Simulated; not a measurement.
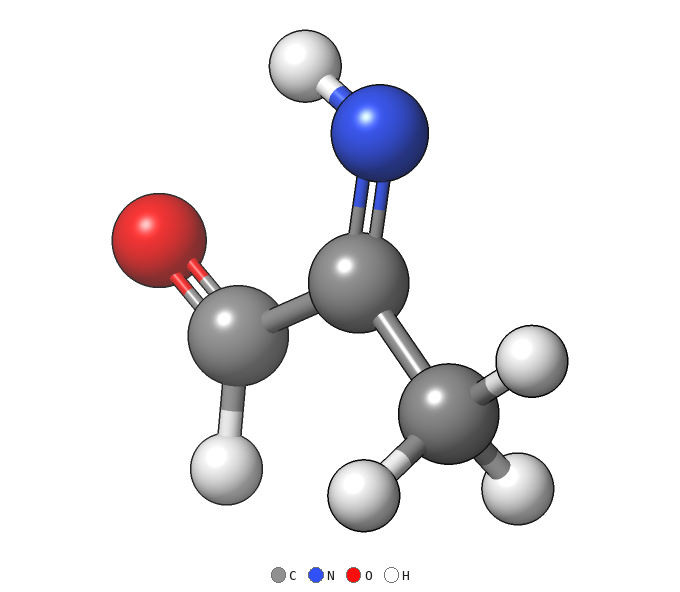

The structure as it stands in the input.

The calculation was set up as follows.

```yaml
crystal:
  periodic: [false, false, false]
  atoms:
    - {symbol: C, position_ang: [-0.417267, -0.502787, 1.138939]}
    - {symbol: C, position_ang: [0.188744, 0.331245, 0.063203]}
    - {symbol: N, position_ang: [0.771821, 1.428201, 0.298396]}
    - {symbol: C, position_ang: [0.078942, -0.192638, -1.354192]}
    - {symbol: O, position_ang: [0.529336, 0.397725, -2.295730]}
    - {symbol: H, position_ang: [0.029815, -1.501891, 1.151005]}
    - {symbol: H, position_ang: [-0.269233, -0.030610, 2.108002]}
    - {symbol: H, position_ang: [-1.489181, -0.638924, 0.963302]}
    - {symbol: H, position_ang: [1.105678, 1.820842, -0.588370]}
    - {symbol: H, position_ang: [-0.445455, -1.162262, -1.481655]}
basis:
  gaussian: {orbitals: "6-31G*"}
hamiltonian: {xc: {name: PBE}, dispersion: d3bj}
md: {timestep: 1 fs, n_steps: 20, ensemble: nve, temperature: 1500, initial_velocities: maxwell_boltzmann, seed: 438}
```

Command:

```sh
dft run in.yaml --threads 2 --pin off --events-out ev --progress --plain --max-ram 4352MiB
```

Output (its end):

```
mean field -6719.92061559 eV, -246.9525276972 hartree, gradient 1.4e-5 eV, S^2 0.000000; 1 other end points of the search recorded, 0 dependent functions left out
the calculation of the forces begins
reference -6719.92063567 eV, -246.9525284351 hartree; 19, 19 occupied and 66, 66 virtual orbitals, 1028 factors
md step    20: t =    20.00 fs  T =  1004.2 K  F+E_penalty+E_count = -6720.10890761 eV  E_kin = 1.038420 eV  conserved = -6719.07048728 eV  (51 SCF iters, 3 dispersion substeps)
Total energy: -6720.10892769 eV, -246.9594480391 hartree
Atom 0 at    -0.362464    -0.565518     1.086647 Å, force     0.362443     1.167399     0.158896 eV/Å
Atom 1 at     0.251570     0.388559     0.106287 Å, force    -0.731852    -1.154634    -1.588952 eV/Å
Atom 2 at     0.756092     1.508041     0.420535 Å, force     0.971467     2.088858    -1.791636 eV/Å
Atom 3 at    -0.015108    -0.116815    -1.390303 Å, force    -1.938366    -1.729324     2.887917 eV/Å
Atom 4 at     0.557893     0.249132    -2.357145 Å, force     1.366426     1.181344    -2.105856 eV/Å
Atom 5 at     0.113365    -1.550667     1.080753 Å, force    -0.137399    -0.224284     0.176541 eV/Å
Atom 6 at    -0.465610    -0.087118     2.056025 Å, force     0.757002    -0.084681     0.752972 eV/Å
Atom 7 at    -1.393251    -0.582098     0.797001 Å, force    -1.207363    -0.872676    -0.611779 eV/Å
Atom 8 at     1.024303     2.087099    -0.512881 Å, force    -0.522617    -1.509110     1.952338 eV/Å
Atom 9 at    -0.862840    -0.969961    -1.451057 Å, force     1.080259     1.137109     0.169560 eV/Å
Dipole moment:    -0.288069    -0.282856     0.116315 e Å
```

Self-consistency was reached.

Cost: the run behind this (10 atoms in its input) took 26 s of wall time on 2 threads of Intel Xeon 6975P-C. The host was shared, so the time is rough. The program was a development build.
